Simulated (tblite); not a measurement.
# Frequency calculation, with input and output: C₅H₆

C₅H₆ (1,3-cyclopentadiene), SMILES C1=CCC=C1, computed with GFN2-xTB harmonic vibrations, gas phase (tblite 0.8.0).

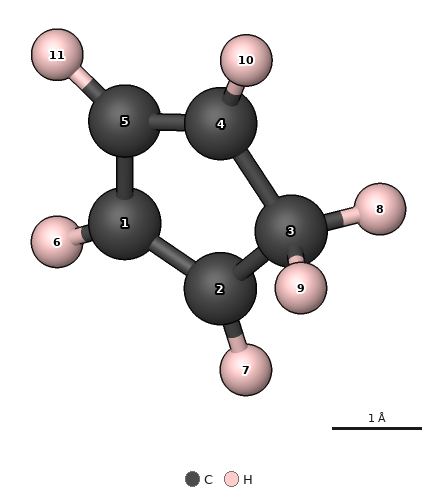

*The structure as given in the input (ball-and-stick view, seen at a tilt; atoms are numbered from 1 in the order of the input).*

Bond lengths as drawn: C–C 1.34 to 1.49 Å and C–H 1.07 to 1.09 Å.

### Input
```
{"job": {"kind": "ir", "xc": "GFN2-xTB", "basis": "xTB"}, "charge": 0, "multiplicity": 1}
C     -1.044340     0.740822    -0.208516
C      0.230080     1.148371    -0.159491
C      1.117345    -0.024988     0.097002
C      0.146086    -1.155699     0.184137
C     -1.096409    -0.690505     0.004188
H     -1.912518     1.353146    -0.376423
H      0.603006     2.149203    -0.278853
H      1.689861     0.092048     1.019812
H      1.839377    -0.172196    -0.709140
H      0.445202    -2.171867     0.365413
H     -2.006842    -1.262995     0.009943
```

The first line tells a small driver script what to run in tblite; the rest is the geometry in Å.

Run as:
```bash
OMP_NUM_THREADS=1 python <driver script> task.json out
```

### What the program printed
```
mode    cm-1     km/mol
  1     328.1     14.66
  2     504.6      0.00
  3     705.7     30.96
  4     766.2      0.01
  5     773.2      0.14
  6     785.6      1.97
  7     871.0      0.03
  8     878.8      0.00
  9     908.6      0.76
 10     982.1     11.23
 11    1021.9      7.95
 12    1052.8      0.00
 13    1067.5      3.08
 14    1098.7      0.01
 15    1120.1      4.16
 16    1223.4      4.14
 17    1266.5      0.95
 18    1343.3      0.00
 19    1394.9     26.51
 20    1554.7     13.30
 21    1641.7      0.08
 22    2952.6     17.89
 23    2977.0     18.18
 24    3120.7      2.40
 25    3125.8     45.11
 26    3137.4     97.17
 27    3142.8     12.72
ZPE 237.732  H(298)-E 251.265  G(298)-E 169.555 kJ/mol  S 274.06 J/(mol K)
```

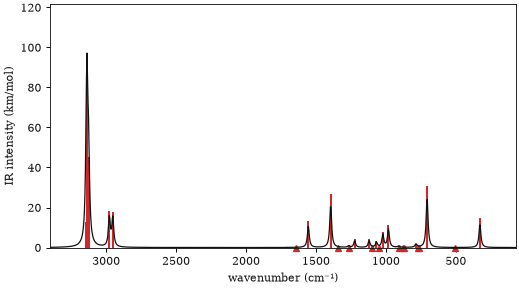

*Harmonic infrared spectrum, unscaled: sticks (degenerate modes added up, dark ones marked on the axis) with a Lorentzian envelope of 16 cm⁻¹ full width, scaled to the tallest stick.*

27 modes from 328 to 3143 cm⁻¹, none imaginary. The strongest line is at 3137 cm⁻¹ (97 km/mol).

### Key numbers

| quantity | value |
| --- | --- |
| outcome | converged |
| total energy | −373.1872 eV |
| zero-point energy | 56.8190 kcal/mol |
| hardware | 1 CPU thread, shared host |
| peak memory | 0.19 GiB |

Run time: the GFN2-xTB harmonic vibrations run behind this (11 atoms in its input) needed 0.35 s of wall time on one thread of Arm Neoverse N1. The machine was shared with other jobs, which can slow a run.
